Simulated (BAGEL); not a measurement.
# CH3BN− ([B(CN)H3]-) at 6 levels

We compute a comparison of 6 runs (HF/3-21G, HF/def2-SV(P), B3LYP/6-31G*, PBE0/def2-SVP, RI-MP2/def2-TZVP) of CH3BN− ([B(CN)H3]-). 

The results are computed with BAGEL 1.2.2.

4 further runs of the same task are left out: 2 that didn't finish, 2 set aside as unsound or not needed.

## (1) The molecule

CH3BN− has 6 atoms, charge -1, and is taken as a singlet. SMILES: `[H][B-]([H])([H])C#N`. Geometry: relaxed at GFN2-xTB.

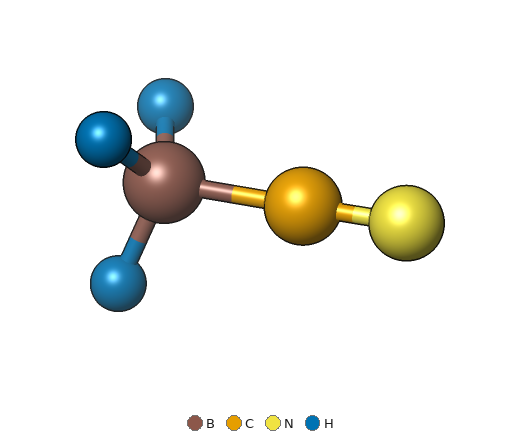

The structure, seen from a chosen angle (boron brown, carbon amber, nitrogen yellow, hydrogen blue).

## (2) A single-point energy at HF/3-21G (run 1)

File input.json:

```json
{ "bagel": [

{
  "title": "molecule",
  "basis": "3-21g",
  "df_basis": "qzvpp-jkfit",
  "angstrom": true,
  "geometry": [
    { "atom": "B", "xyz": [      -0.008840,      -0.000890,      -0.515200 ] },
    { "atom": "C", "xyz": [       0.012590,       0.003010,       1.039770 ] },
    { "atom": "N", "xyz": [       0.037140,       0.002160,       2.198270 ] },
    { "atom": "H", "xyz": [       1.146410,       0.004020,      -0.920920 ] },
    { "atom": "H", "xyz": [      -0.598610,       1.000520,      -0.903260 ] },
    { "atom": "H", "xyz": [      -0.588700,      -1.008830,      -0.898660 ] }
  ]
},

{ "title": "hf", "charge": -1, "df": false },

{ "title": "print", "file": "orbitals.molden", "orbitals": true }

]}
```

On the command line:

```
$ BAGEL_NUM_THREADS=1 BAGEL input.json > input.out
```

Log:

```text
* using 1 threads per process

  ===============================================================
  ===============================================================

  *** Geometry ***

  { "atom" : "B", "xyz" : [     -0.016705,     -0.001682,     -0.973587 ] },
  { "atom" : "C", "xyz" : [      0.023792,      0.005688,      1.964881 ] },
  { "atom" : "N", "xyz" : [      0.070184,      0.004082,      4.154128 ] },
  { "atom" : "H", "xyz" : [      2.166401,      0.007597,     -1.740287 ] },
  { "atom" : "H", "xyz" : [     -1.131209,      1.890709,     -1.706914 ] },
  { "atom" : "H", "xyz" : [     -1.112482,     -1.906412,     -1.698221 ] },

  Number of auxiliary basis functions:      281

  Since a DF basis is specified, we compute 2- and 3-index integrals:
    o Being stored without compression. Storage requirement is 0.002 GB

  Number of basis functions:       33
  Number of electrons      :       21

    * METHOD: MOLECULE                             0.03

  *** RHF ***

  === Nuclear Repulsion ===
    51.0379906947

      * DIIS with orbital gradients will be used.

  === RHF iteration (3-21g) ===
      0       -113.47969194          0.03024039           0.01
      1       -117.97046945          0.03022354           0.01
      2       -118.07631057          0.01072889           0.01
      3       -118.09648066          0.00203102           0.01
      4       -118.09715221          0.00118144           0.01
      5       -118.09727390          0.00016858           0.01
      6       -118.09728120          0.00005459           0.01
      7       -118.09728190          0.00002265           0.01
      8       -118.09728206          0.00000985           0.01
      9       -118.09728210          0.00000427           0.01
     10       -118.09728210          0.00000131           0.01
     11       -118.09728210          0.00000087           0.01
     12       -118.09728210          0.00000027           0.01
     13       -118.09728210          0.00000007           0.01
     14       -118.09728210          0.00000002           0.01
     15       -118.09728210          0.00000001           0.01
    * SCF iteration converged.

    * Permanent dipole moment:
           (   -0.005510,    -0.001356,    -0.552671) a.u.

    * METHOD: HF                                   0.19

    * METHOD: PRINT                                0.00

  ===============================================================
```

It took 0.54 s on 1 thread of Intel Xeon 6975P-C (Granite Rapids), shared host; peak memory 0.08 GiB.

## (3) Energy and forces at HF/def2-SV(P) (DKH2, density fitting with svp-jkfit) (run 2)

File hf.json:

```json
{ "bagel": [

{
  "title": "molecule",
  "basis": "def2-sv_p_.json",
  "df_basis": "svp-jkfit",
  "angstrom": true,
  "dkh": true,
  "geometry": [
    { "atom": "B", "xyz": [      -0.008840,      -0.000890,      -0.515200 ] },
    { "atom": "C", "xyz": [       0.012590,       0.003010,       1.039770 ] },
    { "atom": "N", "xyz": [       0.037140,       0.002160,       2.198270 ] },
    { "atom": "H", "xyz": [       1.146410,       0.004020,      -0.920920 ] },
    { "atom": "H", "xyz": [      -0.598610,       1.000520,      -0.903260 ] },
    { "atom": "H", "xyz": [      -0.588700,      -1.008830,      -0.898660 ] }
  ]
},

{
  "title": "force",
  "method": [
    { "title": "hf", "charge": -1, "maxiter": 30 }
  ]
}

]}
```

The basis set def2-SV(P) is read from a file made from the Basis Set Exchange's data (not shown).

On the command line:

```
$ BAGEL_NUM_THREADS=1 BAGEL hf.json > hf.out
```

Log:

```text
* using 1 threads per process

  ===============================================================
  ===============================================================

  *** Geometry ***

  { "atom" : "B", "xyz" : [     -0.016705,     -0.001682,     -0.973587 ] },
  { "atom" : "C", "xyz" : [      0.023792,      0.005688,      1.964881 ] },
  { "atom" : "N", "xyz" : [      0.070184,      0.004082,      4.154128 ] },
  { "atom" : "H", "xyz" : [      2.166401,      0.007597,     -1.740287 ] },
  { "atom" : "H", "xyz" : [     -1.131209,      1.890709,     -1.706914 ] },
  { "atom" : "H", "xyz" : [     -1.112482,     -1.906412,     -1.698221 ] },

  Number of auxiliary basis functions:      281

  Since a DF basis is specified, we compute 2- and 3-index integrals:
    o Being stored without compression. Storage requirement is 0.005 GB

  Number of basis functions:       48
  Number of electrons      :       21

    * METHOD: MOLECULE                             0.05

  The gradients will be computed analytically.

  *** RHF ***

  === Nuclear Repulsion ===
    51.0379906947

      * DIIS with orbital gradients will be used.

  === RHF iteration (def2-sv_p_.json) ===
      0       -118.59510525          0.02017570           0.01
      1       -118.69611242          0.01207399           0.01
      2       -118.71793963          0.00331037           0.01
      3       -118.72002532          0.00115311           0.01
      4       -118.72029754          0.00012715           0.01
      5       -118.72030326          0.00003811           0.01
      6       -118.72030372          0.00001106           0.01
      7       -118.72030376          0.00000173           0.01
      8       -118.72030376          0.00000053           0.01
      9       -118.72030376          0.00000022           0.01
     10       -118.72030376          0.00000006           0.01
     11       -118.72030376          0.00000002           0.01
     12       -118.72030376          0.00000001           0.01
    * SCF iteration converged.

    * Permanent dipole moment:
           (   -0.004340,    -0.001321,    -0.495081) a.u.

  * Nuclear energy gradient

    o Atom   0
        x          0.0006164514
        y         -0.0003921654
        z          0.0214394916
    o Atom   1
        x         -0.0018219566
        y          0.0002951199
        z         -0.0729023189
    o Atom   2
        x          0.0012163004
        y         -0.0001964796
        z          0.0414361478
    o Atom   3
        x         -0.0073014252
        y         -0.0000215600
        z          0.0035275850
    o Atom   4
        x          0.0036021125
        y         -0.0061012491
        z          0.0032513376
    o Atom   5
        x          0.0036885174
        y          0.0064163341
        z          0.0032477569
  * Gradient computed with                              0.24

    * METHOD: FORCE                                0.40

  ===============================================================
```

Wall time 0.8 s (1 thread of Intel Xeon 6975P-C (Granite Rapids), shared host); peak memory 0.08 GiB.

Runs 3 to 4 aren't shown in full; the table further down has their settings and results.

## (4) Energy and gradient at PBE0/def2-SVP (density fitting with qzvpp-jkfit) (run 5)

File job.json:

```json
{ "bagel" : [

{
  "title" : "molecule",
  "basis" : "svp",
  "df_basis" : "qzvpp-jkfit",
  "geometry" : [
    { "atom" : "B", "xyz" : [ -0.01670518, -0.00168186, -0.97358690 ] },
    { "atom" : "C", "xyz" : [  0.02379165,  0.00568808,  1.96488053 ] },
    { "atom" : "N", "xyz" : [  0.07018443,  0.00408181,  4.15412825 ] },
    { "atom" : "H", "xyz" : [  2.16640093,  0.00759670, -1.74028658 ] },
    { "atom" : "H", "xyz" : [ -1.13120896,  1.89070878, -1.70691402 ] },
    { "atom" : "H", "xyz" : [ -1.11248177, -1.90641241, -1.69822128 ] }
  ]
},
{
  "title" : "force",
  "method" : [
    {
      "title" : "ks",
      "xc_func" : "pbe0",
      "charge" : -1
    }
  ]
}

]}
```

On the command line:

```
$ BAGEL_NUM_THREADS=1 BAGEL job.json > job.out
```

Log:

```text
* using 1 threads per process

  ===============================================================
  ===============================================================

  *** Geometry ***

  { "atom" : "B", "xyz" : [     -0.016705,     -0.001682,     -0.973587 ] },
  { "atom" : "C", "xyz" : [      0.023792,      0.005688,      1.964881 ] },
  { "atom" : "N", "xyz" : [      0.070184,      0.004082,      4.154128 ] },
  { "atom" : "H", "xyz" : [      2.166401,      0.007597,     -1.740287 ] },
  { "atom" : "H", "xyz" : [     -1.131209,      1.890709,     -1.706914 ] },
  { "atom" : "H", "xyz" : [     -1.112482,     -1.906412,     -1.698221 ] },

  Number of auxiliary basis functions:      281

  Since a DF basis is specified, we compute 2- and 3-index integrals:
    o Being stored without compression. Storage requirement is 0.007 GB

  Number of basis functions:       57
  Number of electrons      :       21

    * METHOD: MOLECULE                             0.05

  The gradients will be computed analytically.

  *** Kohn-Sham DFT ***

    * Removing 9452 points whose weight is below 1.00e-10
    * Grid points: 79984

  === Nuclear Repulsion ===
    51.0379906731

       - DIIS with orbital gradients will be used.

  === KS iteration (pbe0 / svp) ===
      0        -92.56520768          0.14221223           0.13
      1        -88.41551871          0.16816951           0.13
      2        -92.51675086          0.19093080           0.13
      3       -110.96075087          0.10858029           0.13
      4       -118.49489543          0.05548747           0.13
      5       -118.86421301          0.04618650           0.13
      6       -118.73548802          0.04676038           0.16
      7       -119.27748170          0.01186492           0.12
      8       -119.30698046          0.00141598           0.11
      9       -119.30735671          0.00036752           0.11
     10       -119.30738948          0.00006083           0.11
     11       -119.30739052          0.00000620           0.12
     12       -119.30739052          0.00000169           0.12
     13       -119.30739052          0.00000013           0.12
     14       -119.30739052          0.00000005           0.12
     15       -119.30739052          0.00000003           0.12
     16       -119.30739052          0.00000000           0.13
    * SCF iteration converged.

    * Permanent dipole moment:
           (   -0.005352,    -0.001205,    -0.495518) a.u.

  * Nuclear energy gradient

    o Atom   0
        x          0.0004119881
        y         -0.0003996287
        z          0.0058940712
    o Atom   1
        x         -0.0002626450
        y          0.0002575849
        z          0.0050233375
    o Atom   2
        x         -0.0001209429
        y         -0.0001363277
        z         -0.0201751533
    o Atom   3
        x         -0.0054105860
        y         -0.0000175612
        z          0.0032290580
    o Atom   4
        x          0.0026396307
        y         -0.0044617852
        z          0.0030104585
    o Atom   5
        x          0.0027420610
        y          0.0047577145
        z          0.0030197781
  * Gradient computed with                              1.36

    * METHOD: FORCE                                3.74

  ===============================================================
```

It took 4.2 s on 1 thread of Intel Xeon 6975P-C (Granite Rapids), shared host; peak memory 0.49 GiB.

## (5) Energy and gradient at RI-MP2/def2-TZVP (density fitting with qzvpp-jkfit, cc-pv5z-ri for correlation) (run 6)

File calc.json:

```json
{ "bagel": [

{
  "title": "molecule",
  "basis": "def2-tzvp.json",
  "df_basis": "qzvpp-jkfit",
  "angstrom": true,
  "geometry": [
    { "atom": "B", "xyz": [   -0.008840,   -0.000890,   -0.515200 ] },
    { "atom": "C", "xyz": [    0.012590,    0.003010,    1.039770 ] },
    { "atom": "N", "xyz": [    0.037140,    0.002160,    2.198270 ] },
    { "atom": "H", "xyz": [    1.146410,    0.004020,   -0.920920 ] },
    { "atom": "H", "xyz": [   -0.598610,    1.000520,   -0.903260 ] },
    { "atom": "H", "xyz": [   -0.588700,   -1.008830,   -0.898660 ] }
  ]
},
{
  "title": "force",
  "method": [
    {
      "title": "mp2",
      "charge": -1,
      "ncore": 3,
      "aux_basis": "cc-pv5z-ri"
    }
  ]
}

]}
```

The basis set def2-TZVP is read from a file made from the Basis Set Exchange's data (not shown).

On the command line:

```
$ BAGEL_NUM_THREADS=1 BAGEL calc.json > calc.out
```

Log:

```text
* using 1 threads per process

  ===============================================================
  ===============================================================

  *** Geometry ***

  { "atom" : "B", "xyz" : [     -0.016705,     -0.001682,     -0.973587 ] },
  { "atom" : "C", "xyz" : [      0.023792,      0.005688,      1.964881 ] },
  { "atom" : "N", "xyz" : [      0.070184,      0.004082,      4.154128 ] },
  { "atom" : "H", "xyz" : [      2.166401,      0.007597,     -1.740287 ] },
  { "atom" : "H", "xyz" : [     -1.131209,      1.890709,     -1.706914 ] },
  { "atom" : "H", "xyz" : [     -1.112482,     -1.906412,     -1.698221 ] },

  Number of auxiliary basis functions:      281

  Since a DF basis is specified, we compute 2- and 3-index integrals:
    o Being stored without compression. Storage requirement is 0.028 GB

  Number of basis functions:      111
  Number of electrons      :       21

    * METHOD: MOLECULE                             0.08

  The gradients will be computed analytically.

  *** RHF ***

  === Nuclear Repulsion ===
    51.0379906947

      * DIIS with orbital gradients will be used.

  === RHF iteration (def2-tzvp.json) ===
      0       -118.66135686          0.01872137           0.02
      1       -118.76779984          0.01241506           0.02
      2       -118.81613264          0.00282437           0.02
      3       -118.81919900          0.00101012           0.02
      4       -118.81959540          0.00011558           0.02
      5       -118.81960562          0.00003614           0.02
      6       -118.81960641          0.00001052           0.02
      7       -118.81960650          0.00000185           0.02
      8       -118.81960650          0.00000049           0.02
      9       -118.81960650          0.00000023           0.02
     10       -118.81960650          0.00000007           0.02
     11       -118.81960650          0.00000002           0.02
     12       -118.81960650          0.00000001           0.02
    * SCF iteration converged.

    * Permanent dipole moment:
           (   -0.002511,    -0.001050,    -0.364713) a.u.

  === DF-MP2 calculation ===

    * freezing 3 orbitals
  Number of auxiliary basis functions:      852

  Since a DF basis is specified, we compute 2- and 3-index integrals:
    o Being stored without compression. Storage requirement is 0.084 GB

  Number of basis functions:      111
  Number of electrons      :       21

      MP2 correlation energy:   -0.4719692635

    * Permanent dipole moment: MP2 unrelaxed
           (   -0.003295,    -0.001009,    -0.397652) a.u.

  === Z-vector iteration ===

      0     0.00034081545867           0.01
      1     0.00010353534170           0.01
      2     0.00003702915193           0.01
      3     0.00000875159726           0.01
      4     0.00000169553004           0.01
      5     0.00000036252820           0.01
      6     0.00000007027735           0.01
      7     0.00000001569586           0.01
      8     0.00000000490548           0.01

    * Permanent dipole moment: MP2 relaxed
           (   -0.004973,    -0.001126,    -0.479122) a.u.

  * Nuclear energy gradient

    o Atom   0
        x          0.0004818942
        y         -0.0003574437
        z          0.0151059906
    o Atom   1
        x          0.0001504105
        y          0.0002143244
        z          0.0206901112
    o Atom   2
        x         -0.0005170511
        y         -0.0001098972
        z         -0.0375448099
    o Atom   3
        x          0.0011236168
        y          0.0000103838
        z          0.0006658747
    o Atom   4
        x         -0.0006938499
        y          0.0011903925
        z          0.0005247105
    o Atom   5
        x         -0.0005450205
        y         -0.0009477599
        z          0.0005581229

    * METHOD: FORCE                                3.67

  ===============================================================
```

Wall time 4.2 s (1 thread of Intel Xeon 6975P-C (Granite Rapids), shared host); peak memory 0.33 GiB.

## (6) The series

| run | level | integral approximation | task | energy (Eh) | wall time |
| --- | --- | --- | --- | --- | --- |
| 1 | HF/3-21G | none | energy | -118.097282 | 0.54 s |
| 2 | HF/def2-SV(P) (DKH2, density fitting with svp-jkfit) | svp-jkfit | gradient | -118.720304 | 0.8 s |
| 3 | B3LYP/6-31G* (density fitting with qzvpp-jkfit, spherical functions) | qzvpp-jkfit | energy | -119.551493 | 2.6 s |
| 4 | B3LYP/6-31G* (density fitting with qzvpp-jkfit, Cartesian functions) | qzvpp-jkfit | energy | -119.554891 | 2.6 s |
| 5 | PBE0/def2-SVP (density fitting with qzvpp-jkfit) | qzvpp-jkfit | gradient | -119.307391 | 4.2 s |
| 6 | RI-MP2/def2-TZVP (density fitting with qzvpp-jkfit, cc-pv5z-ri for correlation) | qzvpp-jkfit | gradient | -119.291576 | 4.2 s |

## (7) Summary of results

```
                                          quantity          value
                               run 6: total energy  -119.29158 Eh
run 6: correlation energy (3 core orbitals frozen)     -472.0 mEh
                   run 6: largest force on an atom     1.931 eV/Å
```

In words: Over runs 1, 3, 4 the HOMO–LUMO gap runs from 9.20 eV (B3LYP/6-31G*) to 17.10 eV (HF/3-21G). The two ends differ in method and basis. The empty levels of an anion lie above zero and hang on the basis. Totals of different functionals can't be ranked against each other. All runs together took 15 s, the longest 4.2 s.
